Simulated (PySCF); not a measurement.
```xyz
25
charge 0, multiplicity 1
C    -1.2925    1.1512    0.8286
C    -0.9764    0.0233   -0.1384
C    -2.2162   -0.2511   -0.9838
C    -0.3424   -1.2946    0.4152
C     0.6956   -0.9974    1.5005
C     1.6428    0.0670    1.0388
C     1.4548    0.6260   -0.1727
C     2.3214    1.7115   -0.6454
O     2.1851    2.2892   -1.6973
C     0.3201    0.1120   -1.0153
C     0.3802   -1.4324   -0.9428
H    -0.4396    1.4343    1.4591
H    -2.1256    0.8642    1.4907
H    -1.6045    2.0511    0.2749
H    -2.5173    0.6598   -1.5248
H    -2.0674   -1.0444   -1.7288
H    -3.0591   -0.5513   -0.3407
H    -1.0333   -2.0937    0.7289
H     0.2109   -0.6791    2.4420
H     1.2569   -1.9146    1.7577
H     2.4594    0.3951    1.6921
H     3.1471    1.9849    0.0627
H     0.2739    0.6235   -1.9869
H    -0.2360   -1.9254   -1.7043
H     1.3825   -1.8874   -0.9420
```

What structure does this define?

It has 25 atoms: 10 carbon, 14 hydrogen and 1 oxygen (C10H14O). As SMILES it reads `CC1(C)[C@@H]2CC=C(C=O)[C@H]1C2`. Independent rings (smallest set): 1 of 4 members, 1 of 6 members. Among its groups: aldehyde, alkene. This geometry has C1 symmetry. Coordination, clear cases only: 3 C tetrahedral; 3 C trigonal planar.

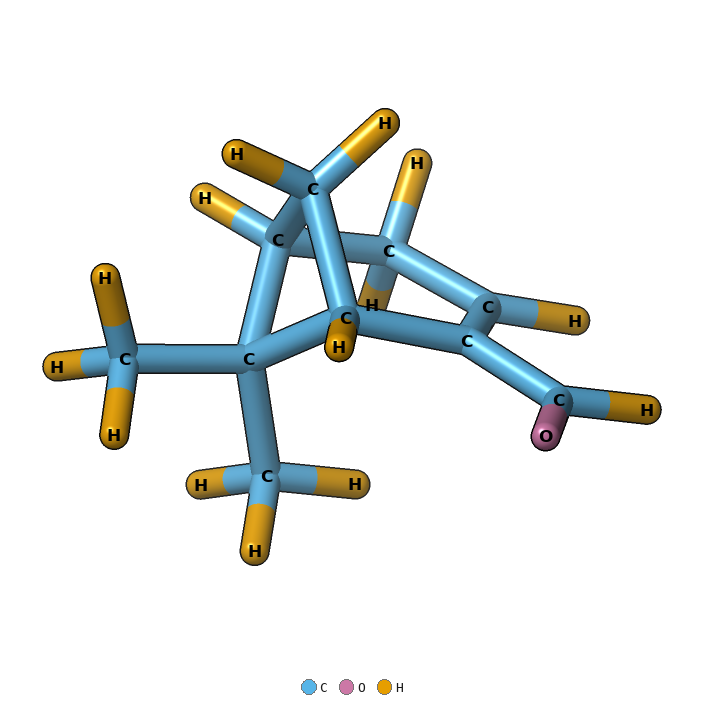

Figure drawn from computed geometries.

The TDDFT B3LYP/def2-SVPD run behind this (25 atoms in its input) took 2.2 min of wall time on one thread of Intel Xeon Platinum 8488C, with a peak memory of 1.5 GiB. The host was shared with other jobs.
